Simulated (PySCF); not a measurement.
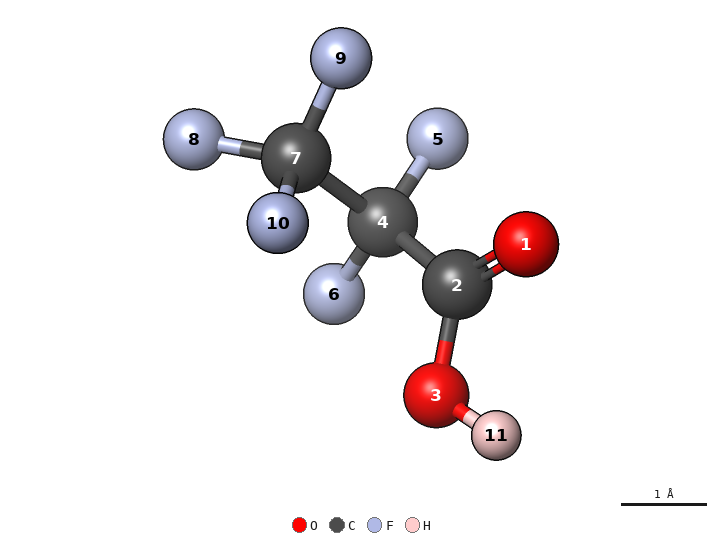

Atoms carry their numbers in the input. Geometry: a frame of a GFN2-xTB molecular-dynamics simulation, not a minimum.

What are the angles O1–C2–O3, O1–C2–C4, C2–C4–F5, C2–C4–F6, O3–C2–C4, C4–C7–F8, C4–C7–F9, F5–C4–F6, F5–C4–C7, F8–C7–F9, F8–C7–F10, F9–C7–F10?

```tsv
angle	degrees
O1–C2–O3	122.3
O1–C2–C4	127.7
C2–C4–F5	112.5
C2–C4–F6	111.5
O3–C2–C4	110.0
C4–C7–F8	114.7
C4–C7–F9	108.6
F5–C4–F6	113.4
F5–C4–C7	104.0
F8–C7–F9	108.3
F8–C7–F10	104.9
F9–C7–F10	111.2
```

Timing: the PBE0/pcSseg-1 NMR shielding run behind this (11 atoms in its input) took 50 s on one thread (processor not recorded).
